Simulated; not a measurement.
```xyz
4
charge 0, multiplicity 2
C     0.8918   -0.7821    1.4538
C     0.3190   -0.2794    0.5209
C    -0.3312    0.2902   -0.5400
N    -0.8795    0.7712   -1.4347
```

Work out the structure from the coordinates.

The molecule is C₃N. Its SMILES string is `[C]#CC#N`. Among its groups: nitrile. The point group is C∞v. It is an open-shell species. All atoms lie on one line. Coordination: 2 C linear.

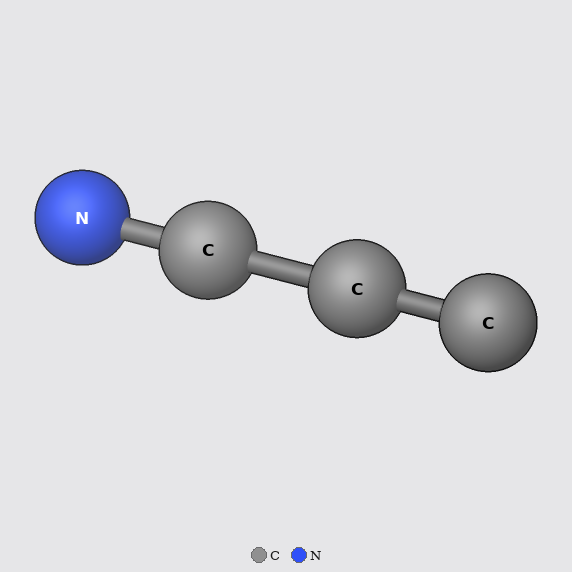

The picture comes from a calculation with the program.

The PBE0-D4/def2-TZVPP run behind this (4 atoms in its input) needed 4.7 s of wall time on 2 threads of Arm Neoverse N1. The host was shared, so the time is rough. The program was a development build.
